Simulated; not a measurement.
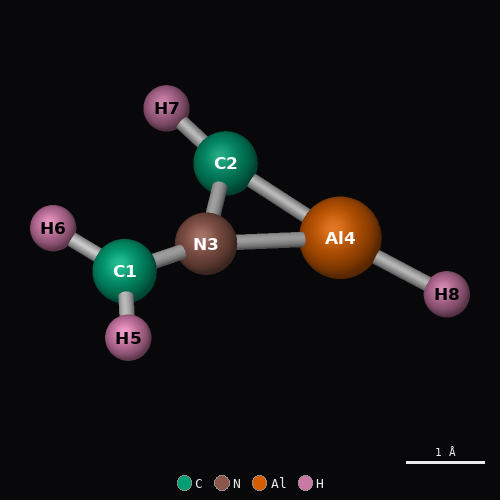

Numbered structure. The geometry was computed by an optimisation with PBE0-D4/def2-TZVP. No frequency run is at hand to confirm it as a minimum.

Give the bond lengths.

```json
{"bond": "C1–N3", "length (Å)": "1.291"}
{"bond": "C1–H5", "length (Å)": "1.082"}
{"bond": "C1–H6", "length (Å)": "1.086"}
{"bond": "C2–N3", "length (Å)": "1.398"}
{"bond": "C2–Al4", "length (Å)": "1.786"}
{"bond": "C2–H7", "length (Å)": "1.084"}
{"bond": "N3–Al4", "length (Å)": "1.870"}
{"bond": "Al4–H8", "length (Å)": "1.565"}
```

Run time: a run of the PBE0-D4/def2-TZVP calculation behind this (8 atoms in its input) took 42 s (wall time) on 2 threads of Intel Xeon Platinum 8259CL. The host was shared with other jobs. The program was a development build.
